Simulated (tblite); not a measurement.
## Run report: C2H8GePS2 (charge −1), geometry relaxation (part 1 of 2)

System: C2H8GePS2, charge −1, SMILES [PH2][GeH2][S]CC[S-].
Method: GFN2-xTB geometry optimisation, gas phase (tblite 0.8.0).

It belongs to a series of runs on one base structure; here: H on Ge replaced by PH2.

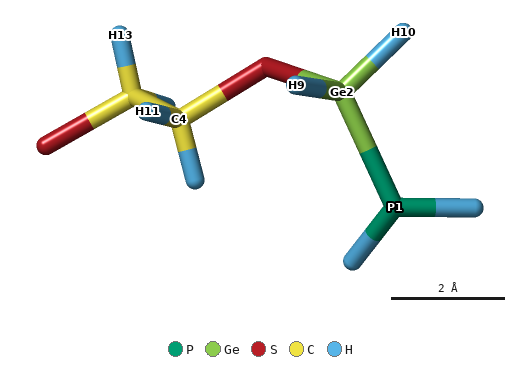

Fig. 1: The input geometry (stick view, seen at a tilt; atoms are numbered from 1 in the order of the input). Sticks mark near contacts.

Input:
```
{"job": {"kind": "relax", "xc": "GFN2-xTB", "basis": "xTB"}, "charge": -1, "multiplicity": 1}
P      3.093200    -0.573800    -0.405700
Ge     1.794100     0.689500     0.940200
S     -0.197100     1.117400     0.118300
C     -1.282000    -0.328200     0.076200
C     -2.607600     0.107200    -0.499700
S     -3.755700    -1.253400    -0.588700
H      4.216500     0.105900    -0.989000
H      2.367600    -1.402200    -1.322300
H      1.603400    -0.032800     2.301500
H      2.480500     2.028200     1.197300
H     -1.427300    -0.798100     1.078900
H     -0.780100    -1.089100    -0.557300
H     -3.069100     0.890900     0.143400
H     -2.437200     0.538000    -1.515200
```

The first line tells a small driver script what to run in tblite; the rest is the geometry in Å.

Launched with:
```bash
OMP_NUM_THREADS=1 python <driver script> task.json out
```

Log:
```
step      E/eV     max force
  0    -530.53906    2.339
  1    -530.74034    2.138
  2    -531.17467    1.754
  3    -531.39434    1.466
  4    -531.47130    1.010
  5    -531.52472    0.727
  6    -531.57221    0.515
  7    -531.59412    0.469
  8    -531.61506    0.325
  9    -531.62527    0.225
 10    -531.63208    0.205
 11    -531.63907    0.246
 12    -531.64666    0.285
 13    -531.65436    0.251
 14    -531.66007    0.179
 15    -531.66342    0.137
 16    -531.66601    0.187
 17    -531.66938    0.239
 18    -531.67411    0.245
 19    -531.67967    0.255
 20    -531.68491    0.207
 21    -531.68934    0.193
 22    -531.69299    0.208
 23    -531.69596    0.139
 24    -531.69810    0.120
 25    -531.69969    0.086
 26    -531.70139    0.132
 27    -531.70361    0.166
 28    -531.70632    0.156
 29    -531.70914    0.148
 30    -531.71164    0.123
 31    -531.71380    0.144
 32    -531.71622    0.151
 33    -531.71926    0.146
 34    -531.72267    0.155
 35    -531.72626    0.188
 36    -531.73021    0.221
 37    -531.73443    0.179
 38    -531.73897    0.220
 39    -531.74400    0.186
 40    -531.74851    0.188
 41    -531.75148    0.149
 42    -531.75330    0.117
 43    -531.75487    0.130
 44    -531.75673    0.128
 45    -531.75859    0.146
 46    -531.75994    0.108
 47    -531.76065    0.067
 48    -531.76100    0.054
 49    -531.76124    0.055
 50    -531.76147    0.044
 51    -531.76183    0.065
 52    -531.76226    0.075
 53    -531.76279    0.071
 54    -531.76331    0.071
 55    -531.76378    0.060
 56    -531.76421    0.057
 57    -531.76459    0.058
 58    -531.76486    0.035
 59    -531.76505    0.032
 60    -531.76522    0.036
 61    -531.76546    0.052
 62    -531.76579    0.057
 63    -531.76620    0.051
 64    -531.76665    0.053
 65    -531.76718    0.068
 66    -531.76784    0.078
 67    -531.76862    0.071
 68    -531.76937    0.072
 69    -531.77001    0.066
 70    -531.77063    0.072
 71    -531.77146    0.077
 72    -531.77252    0.106
 73    -531.77367    0.109
 74    -531.77421    0.077
 75    -531.77507    0.061
 76    -531.77568    0.058
 77    -531.77664    0.080
 78    -531.77745    0.089
 79    -531.77838    0.071
 80    -531.77910    0.051
 81    -531.77961    0.054
 82    -531.78006    0.075
 83    -531.78071    0.088
 84    -531.78182    0.087
 85    -531.78299    0.128
 86    -531.78385    0.089
 87    -531.78463    0.078
 88    -531.78552    0.065
 89    -531.78623    0.062
 90    -531.78714    0.068
 91    -531.78797    0.077
 92    -531.78883    0.080
 93    -531.78971    0.075
 94    -531.78521    0.447
 95    -531.79100    0.063
 96    -531.79158    0.058
 97    -531.79349    0.168
 98    -531.79423    0.126
 99    -531.79671    0.081
100    -531.79805    0.073
101    -531.79930    0.075
102    -531.79978    0.068
103    -531.80009    0.097
104    -531.80040    0.035
105    -531.80065    0.035
106    -531.80083    0.042
107    -531.80096    0.052
108    -531.80113    0.055
109    -531.80139    0.052
110    -531.80165    0.042
111    -531.80180    0.024
112    -531.80186    0.018
113    -531.80189    0.029
114    -531.80195    0.028
115    -531.80205    0.030
116    -531.80217    0.025
117    -531.80231    0.024
118    -531.80246    0.030
119    -531.80261    0.028
120    -531.80288    0.033
121    -531.80322    0.034
122    -531.80343    0.034
123    -531.80350    0.014
124    -531.80354    0.023
125    -531.80357    0.013
126    -531.80359    0.007
```

Trajectory as extended XYZ (Å, eV, eV/Å), 16 of the 127 frames kept, from step=0 to step=126:
```
14
Properties=species:S:1:pos:R:3:forces:R:3 step=0 energy=-530.53906
P     3.0932   -0.5738   -0.4057    1.4790  -1.7470   0.4820
Ge    1.7941    0.6895    0.9402   -0.8090   0.2260  -0.1590
S    -0.1971    1.1174    0.1183    0.1580   1.1260   0.0920
C    -1.2820   -0.3282    0.0762   -0.2130  -1.5690   0.2610
C    -2.6076    0.1072   -0.4997   -0.2850   0.6520  -0.2900
S    -3.7557   -1.2534   -0.5887    0.1110  -0.3480   0.0210
H     4.2165    0.1059   -0.9890   -1.4350  -0.1930  -0.1950
H     2.3676   -1.4022   -1.3223    0.4580   1.3910   0.1610
H     1.6034   -0.0328    2.3015    0.3790   0.0780  -0.3220
H     2.4805    2.0282    1.1973    0.0790  -0.1250   0.1040
H    -1.4273   -0.7981    1.0789    0.1750   0.5370  -0.4790
H    -0.7801   -1.0891   -0.5573   -0.3860   0.2910   0.1370
H    -3.0691    0.8909    0.1434    0.3920  -0.1870  -0.2670
H    -2.4372    0.5380   -1.5152   -0.1030  -0.1340   0.4560
14
Properties=species:S:1:pos:R:3:forces:R:3 step=8 energy=-531.61506
P     3.2808   -0.8360   -0.2293    0.1950  -0.1770  -0.1900
Ge    1.8045    0.6307    0.8482   -0.2340   0.0690   0.0960
S    -0.2346    1.2029    0.1206    0.1650  -0.1230   0.0230
C    -1.2923   -0.3278    0.0609   -0.1260  -0.0400  -0.0480
C    -2.6247    0.1136   -0.5106    0.1400  -0.0390   0.0610
S    -3.7046   -1.3235   -0.5743    0.0850   0.0640   0.0210
H     3.9258    0.0946   -1.0232    0.0130   0.1800   0.1340
H     2.4408   -1.1286   -1.2898   -0.1920  -0.0400   0.1090
H     1.6644   -0.0042    2.2486    0.0350   0.0400  -0.0610
H     2.4873    1.9713    1.2124    0.0230  -0.1420  -0.0400
H    -1.4141   -0.7366    1.0691    0.0850   0.1730  -0.1040
H    -0.8269   -1.0859   -0.5774    0.0310   0.1940   0.0510
H    -3.0440    0.8976    0.1362   -0.0870  -0.0960  -0.1110
H    -2.4630    0.5315   -1.5138   -0.1340  -0.0620   0.0580
14
Properties=species:S:1:pos:R:3:forces:R:3 step=17 energy=-531.66938
P     3.3148   -0.8738   -0.2630   -0.0550  -0.0350   0.0250
Ge    1.8192    0.5654    0.8510   -0.1740   0.0700   0.1480
S    -0.1853    1.2195    0.0966    0.0330  -0.0580  -0.0190
C    -1.2834   -0.2892    0.0475   -0.0410   0.1800  -0.0750
C    -2.6289    0.1117   -0.5146    0.0170  -0.1280   0.0330
S    -3.6704   -1.3643   -0.5509    0.1260   0.0760   0.0270
H     3.8791    0.1757   -0.9665   -0.0450   0.0180  -0.0720
H     2.3713   -1.1248   -1.2471    0.0670  -0.0060  -0.0480
H     1.6691   -0.0044    2.2716   -0.0140  -0.0320   0.0130
H     2.5072    1.9015    1.1882    0.0590  -0.0520  -0.0290
H    -1.3823   -0.6726    1.0614    0.0200   0.0250   0.0290
H    -0.8061   -1.0359   -0.5851    0.0200  -0.0150  -0.0270
H    -3.0915    0.8788    0.1165    0.0020  -0.0240  -0.0130
H    -2.5135    0.5120   -1.5276   -0.0160  -0.0190   0.0070
14
Properties=species:S:1:pos:R:3:forces:R:3 step=25 energy=-531.69969
P     3.2692   -0.8571   -0.2580   -0.0220  -0.0230  -0.0630
Ge    1.7696    0.5216    0.9126   -0.0500   0.0260  -0.0650
S    -0.1369    1.2671    0.0444    0.0470   0.0370   0.0180
C    -1.2623   -0.2382    0.0239   -0.0200   0.0610  -0.0240
C    -2.6229    0.1109   -0.5201   -0.0040  -0.0550   0.0060
S    -3.5741   -1.4213   -0.5024    0.0560  -0.0380   0.0280
H     3.7838    0.2187   -0.9648   -0.0300  -0.0050   0.0210
H     2.3667   -1.1390   -1.2694   -0.0270  -0.0230   0.0300
H     1.6408   -0.0406    2.3421   -0.0510   0.0270  -0.0480
H     2.5640    1.8110    1.1599   -0.0160  -0.0040   0.0720
H    -1.3376   -0.5892    1.0533    0.0130  -0.0390  -0.0460
H    -0.7827   -0.9918   -0.6023   -0.0130  -0.0070   0.0500
H    -3.1229    0.8591    0.1052    0.0750   0.0170  -0.0150
H    -2.5555    0.4883   -1.5465    0.0420   0.0270   0.0360
14
Properties=species:S:1:pos:R:3:forces:R:3 step=34 energy=-531.72267
P     3.1897   -0.8649   -0.2787   -0.0290   0.0480  -0.0640
Ge    1.7264    0.5302    0.9132   -0.0560   0.0260  -0.1110
S    -0.1148    1.3413    0.0020    0.1380  -0.0290   0.0570
C    -1.2154   -0.1982    0.0110   -0.0430  -0.0170  -0.0110
C    -2.5810    0.1125   -0.5186   -0.0470  -0.0780   0.0010
S    -3.4118   -1.4863   -0.4285   -0.0600   0.0380  -0.0290
H     3.6786    0.2358   -0.9744   -0.0560  -0.1180  -0.0190
H     2.2940   -1.1913   -1.2891    0.0150   0.0970   0.1200
H     1.5076   -0.0543    2.3107   -0.0540  -0.0580   0.0150
H     2.5841    1.7555    1.2410    0.0090   0.0340   0.0230
H    -1.2875   -0.5538    1.0383    0.0860   0.0680   0.0410
H    -0.7383   -0.9618   -0.6027    0.0890   0.0510  -0.0320
H    -3.0898    0.8568    0.1048    0.0010  -0.0320  -0.0200
H    -2.5424    0.4780   -1.5513    0.0060  -0.0300   0.0280
14
Properties=species:S:1:pos:R:3:forces:R:3 step=42 energy=-531.75330
P     3.0830   -0.8717   -0.2943    0.0140   0.0180  -0.0490
Ge    1.7018    0.5567    0.9250   -0.0900   0.0180  -0.0720
S    -0.0514    1.4329   -0.0506   -0.0390   0.0420  -0.0320
C    -1.1374   -0.1420   -0.0038    0.0460   0.0080  -0.0010
C    -2.5263    0.0827   -0.5100    0.0430   0.0320  -0.0020
S    -3.2686   -1.5498   -0.3586   -0.0090  -0.0130  -0.0080
H     3.5334    0.2037   -1.0440    0.0300  -0.0390  -0.0390
H     2.1332   -1.1983   -1.2470   -0.0340   0.0350   0.0880
H     1.2821   -0.1207    2.2237    0.0690  -0.0210   0.0800
H     2.6016    1.7124    1.3675    0.0020  -0.0260   0.0600
H    -1.1537   -0.4676    1.0358    0.0040   0.0010   0.0060
H    -0.6163   -0.8769   -0.6160   -0.0170  -0.0400  -0.0160
H    -3.0614    0.8168    0.1013   -0.0020  -0.0010   0.0110
H    -2.5207    0.4213   -1.5512   -0.0160  -0.0130  -0.0260
14
Properties=species:S:1:pos:R:3:forces:R:3 step=50 energy=-531.76147
P     3.0630   -0.8624   -0.2983   -0.0080  -0.0020  -0.0120
Ge    1.6838    0.5682    0.9210   -0.0010   0.0130   0.0090
S    -0.0600    1.4580   -0.0710    0.0390  -0.0080   0.0180
C    -1.1155   -0.1308   -0.0115    0.0130  -0.0090   0.0000
C    -2.5095    0.0763   -0.5102    0.0060   0.0220  -0.0080
S    -3.2438   -1.5583   -0.3508   -0.0130  -0.0390   0.0040
H     3.5224    0.1809   -1.0873   -0.0240  -0.0110  -0.0110
H     2.0752   -1.1876   -1.2085   -0.0080  -0.0030   0.0130
H     1.2707   -0.1339    2.2153    0.0250  -0.0050   0.0090
H     2.5927    1.6932    1.4206   -0.0020   0.0300   0.0130
H    -1.1218   -0.4495    1.0310   -0.0200  -0.0050  -0.0040
H    -0.5956   -0.8709   -0.6202    0.0010   0.0000  -0.0140
H    -3.0465    0.8087    0.1013   -0.0080   0.0110   0.0070
H    -2.5158    0.4075   -1.5537    0.0000   0.0060  -0.0230
14
Properties=species:S:1:pos:R:3:forces:R:3 step=59 energy=-531.76505
P     3.0458   -0.8601   -0.3034    0.0090   0.0060  -0.0110
Ge    1.7010    0.5785    0.9422   -0.0060   0.0120   0.0010
S    -0.0355    1.4585   -0.0640   -0.0210  -0.0070   0.0210
C    -1.1092   -0.1296   -0.0233   -0.0070  -0.0100   0.0000
C    -2.5027    0.0777   -0.5216   -0.0150   0.0100  -0.0030
S    -3.2185   -1.5657   -0.3468   -0.0050  -0.0130  -0.0110
H     3.4798    0.1682   -1.1251   -0.0180   0.0010  -0.0060
H     2.0240   -1.1919   -1.1732   -0.0010  -0.0060   0.0230
H     1.3063   -0.1461    2.2296   -0.0060   0.0050   0.0080
H     2.5864    1.7171    1.4560    0.0190  -0.0110  -0.0160
H    -1.1245   -0.4511    1.0178    0.0210  -0.0090  -0.0070
H    -0.5885   -0.8659   -0.6353    0.0080   0.0040   0.0030
H    -3.0437    0.8057    0.0910   -0.0040   0.0200   0.0120
H    -2.5213    0.4043   -1.5662    0.0280  -0.0020  -0.0150
```

Timing: the GFN2-xTB geometry optimisation behind this (14 atoms in its input) took 1.1 s of wall time on one thread of Arm Neoverse V1, with a peak memory of 0.18 GiB. The host was shared with other jobs.
